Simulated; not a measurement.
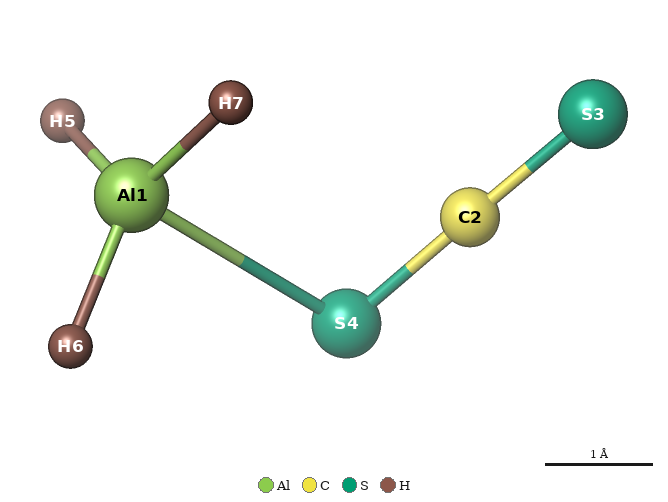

Orthographic view. Atoms fade into the background with distance from the viewer. The computed structure is the end point of a PBE-D4/def2-SVP optimisation. No frequency run is at hand to confirm it as a minimum.

Give the geometry as a Z-matrix, atoms in numerical order, with these reference atoms: 2 to 1; 3 to 2, 1; 4 to 2, 1, 3; 5 to 1, 4, 2; 6 to 1, 5, 4; 7 to 1, 5, 6.

```
Al 
C    1   3.311
S    2   1.557   1   126.6
S    2   1.585   1    54.2   3   179.9
H    1   1.606   4    95.1   2   103.2
H    1   1.607   5   119.4   4   -94.8
H    1   1.606   5   119.3   6  -164.7
```

Cost: the calculation behind this (7 atoms in its input) needed 17 s of wall time on 2 threads of AMD EPYC 9R45. The host was shared with other jobs. The program was a development build.
